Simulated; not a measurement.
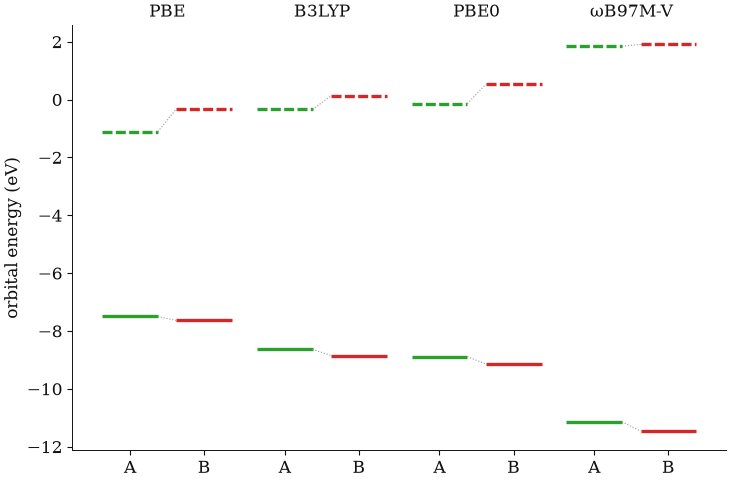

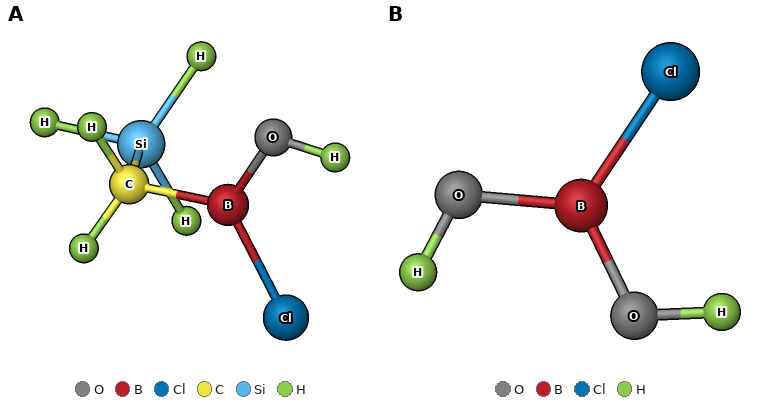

One change: A, CH₆BClOSi (SMILES OB(Cl)C[SiH3]), becomes B, BH₂O₂Cl (SMILES OB(O)Cl). CH₅Si (bound through C) on B is replaced by OH. HOMO (solid) and LUMO (dashed) computed in def2-TZVPP at PBE0-D4/def2-TZVP geometries, both minima by their frequencies, gas phase. Empty levels above zero depend strongly on the basis.

What does the change do to HOMO and LUMO?

Answer. PBE: the HOMO falls by 0.14 eV, the LUMO rises by 0.79 eV, and the separation goes from 6.39 to 7.32 eV. B3LYP: the HOMO falls by 0.21 eV, the LUMO rises by 0.47 eV, and the separation goes from 8.30 to 8.98 eV. PBE0: the HOMO falls by 0.25 eV, the LUMO rises by 0.67 eV, and the separation goes from 8.75 to 9.67 eV. ωB97M-V: the HOMO falls by 0.32 eV, the LUMO rises by 0.06 eV, and the separation goes from 12.99 to 13.37 eV.

Do the functionals agree on the effect?

Answer. They agree on the direction for both levels; the HOMO shift lies between −0.32 and −0.14 eV and the LUMO shift between 0.06 and 0.79 eV, while the separations themselves differ by up to 6.6 eV between functionals.

Known limits of this run: one conformer of each flexible molecule.
